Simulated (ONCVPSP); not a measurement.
## Dy: pseudopotential generation

Dysprosium (Dy, Z = 66), core [Kr] 4d10, reference valence 4f10 5s2 5p6 5d1 6s1, valence charge 20. Level asked for: ONCV potential, PBE, scalar-relativistic, made with ONCVPSP 4.0.1.

## Input file
```
# ATOM AND REFERENCE CONFIGURATION
# atsym  z   nc   nv     iexc    psfile
  Dy 66.00    9    5        4      upf
#
#   n    l    f
    1    0    2.00
    2    0    2.00
    2    1    6.00
    3    0    2.00
    3    1    6.00
    3    2   10.00
    4    0    2.00
    4    1    6.00
    4    2   10.00
    4    3   10.00
    5    0    2.00
    5    1    6.00
    5    2    1.00
    6    0    1.00
#
# PSEUDOPOTENTIAL AND OPTIMIZATION
# lmax
    3
#
#   l,   rc,      ep,       ncon, nbas, qcut
    0    2.10    0.00    4    6    6.90
    1    1.45    0.00    3    6    5.10
    2    2.95    0.00    3    8    5.60
    3    1.45    0.00    3    7   12.30
#
# LOCAL POTENTIAL
# lloc, lpopt,  rc(5),   dvloc0
    3    5    1.45    0.00
#
# VANDERBILT-KLEINMAN-BYLANDER PROJECTORs
# l, nproj, debl
    0    2    0.60
    1    2    0.40
    2    2    2.40
    3    0    0.60
#
# MODEL CORE CHARGE
# icmod, fcfact, rcfact
    0    0.00    0.00
#
# LOG DERIVATIVE ANALYSIS
# epsh1, epsh2, depsh
   -3.00    5.00    0.02
#
# OUTPUT GRID
# rlmax, drl
    6.00    0.01
#
# TEST CONFIGURATIONS
# ncnf
    4
# nvcnf
#   n    l    f
    5
    4    3   10.00
    5    0    2.00
    5    1    6.00
    5    2    0.00
    6    0    2.00
#
    5
    4    3   10.00
    5    0    2.00
    5    1    6.00
    5    2    0.00
    6    0    1.00
#
    5
    4    3   10.00
    5    0    2.00
    5    1    6.00
    5    2    0.00
    6    0    0.00
#
    5
    4    3    9.00
    5    0    2.00
    5    1    6.00
    5    2    1.00
    6    0    2.00
#
```

Command:
```bash
oncvpsp.x < Dy.dat > Dy.out
```

## Output (extracts)
```
ONCVPSP  (Optimized Norm-Conservinng Vanderbilt PSeudopotential)
scalar-relativistic version 4.0.1

ONCVPSP  (Optimized Norm-Conservinng Vanderbilt PSeudopotential)
scalar-relativistic version 4.0.1 03/01/2019

While it is not required under the terms of the GNU GPL, it is
suggested that you cite D. R. Hamann, Phys. Rev. B 88, 085117 (2013)
in any publication utilizing these pseudopotentials.

test_data: must have ncon+3 <= nbas <= ncon+5, l=   0
 for nproj=2
ERROR: test_data found   1 ERROR; stopping
```

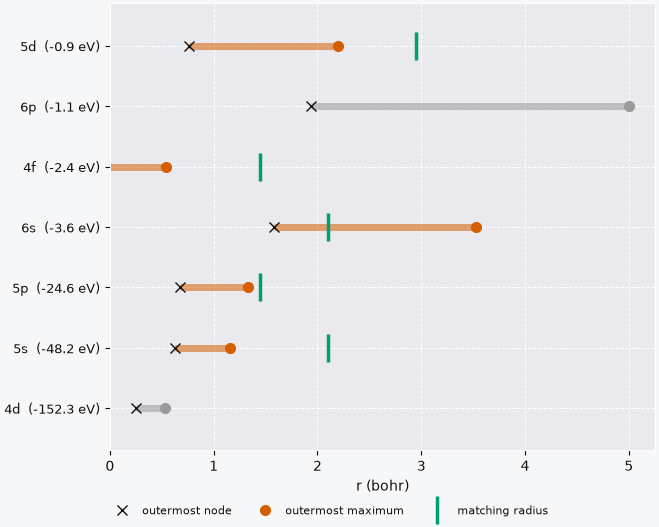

Fig. 1: Outer shells of the all-electron reference atom: each bar runs from the outermost node (or the nucleus) to the outermost maximum of u(r); the tick is the radius chosen for the pseudo-wave. Shells without a tick have no pseudo-wave of their own. Levels, nodes and maxima are from ld1.x, scalar-relativistic.

- Radii against the shells: 5s: 2.10 bohr, outside the maximum; 5p: 1.45 bohr, outside the maximum; 6s: 2.10 bohr, between node and maximum; 4f: 1.45 bohr, outside the maximum; 5d: 2.95 bohr, outside the maximum.

## What the run reported

- outcome: refused by the program
- hardware: 1 CPU thread, shared host

## Diagnosis

The generator stopped with the message “test_data: must have ncon+3 <= nbas <= ncon+5, l= 0”. In words: the input breaks a rule of the program on the basis size: nbas must lie between ncon + 3 and ncon + 5.

Timing: the ONCVPSP run behind this lasted 0.01 s of wall time on one thread (processor not recorded).
